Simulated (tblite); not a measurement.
# Energy and gradient calculation, with input and output: BBrF2

The run: energy and gradient calculation of BBrF2, multiplicity 3. Method and program: GFN2-xTB, R-SCC (tblite 0.8.0).

The geometry is that of the parent species in another charge or spin state. The geometry comes from this level: GFN2-xTB.

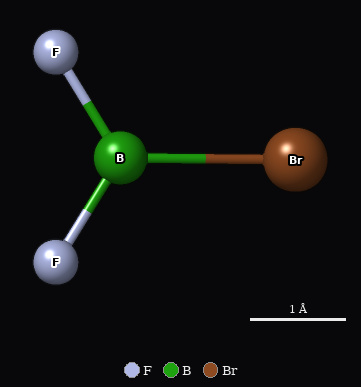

**Figure 1.** The structure (ball-and-stick view, seen on its broad side).

Input (xtb_job.py):
```python
"""GFN2-xTB energy and gradient with ASE"""
import json
import numpy as np
from ase.io import read
from tblite.ase import TBLite
from ase.units import Debye

mol = read("molecule.xyz")
start = mol.get_positions()

mol.calc = TBLite(method="GFN2-xTB", multiplicity=3, accuracy=0.1, verbosity=0)
print(f"Energy: {mol.get_potential_energy():.6f} eV")
print(f"Dipole: {np.linalg.norm(mol.get_dipole_moment()) / Debye:.4f} D")
print("Charges:", np.round(mol.get_charges(), 4))
print("Forces (eV/angstrom):")
for a, F in zip(mol, mol.get_forces()):
    print(f"{a.symbol:<2} {F[0]:11.6f} {F[1]:11.6f} {F[2]:11.6f}")
json.dump(dict(energy=mol.get_potential_energy(), forces=mol.get_forces().tolist(), dipole=mol.get_dipole_moment().tolist(), charges=mol.get_charges().tolist(),
               symbols=mol.get_chemical_symbols(), start=start.tolist(), final=mol.positions.tolist()), open("results.json", "w"))
```

File molecule.xyz:
```
4

F     -0.218540    -1.352020    -0.108660
B     -0.107960    -0.053410    -0.016000
F     -1.202630     0.648570    -0.142590
Br     1.529140     0.756860     0.267250
```

Hardware: 1 thread of Intel Xeon @ 2.70GHz, 189 GiB of memory available, shared host.

Run as:
```bash
python xtb_job.py
```

The program's output:
```
Energy: -398.970280 eV
Dipole: 0.9918 D
Charges: [-0.2434  0.3845 -0.2434  0.1023]
Forces (eV/angstrom):
F     0.087098   -3.896666   -0.238527
B     0.759957    0.375767    0.224934
F    -3.031482    2.440223   -0.346221
Br    2.184427    1.080676    0.359813
```

Results in brief:

- outcome: converged
- total energy: −14.661887 hartree
- largest force: 3.907 eV/Å
- dipole moment: 0.99 D
- wall time: 0.79 s
- peak memory: 0.087 GiB

Remarks:

Also noted for this run: no spin polarisation.
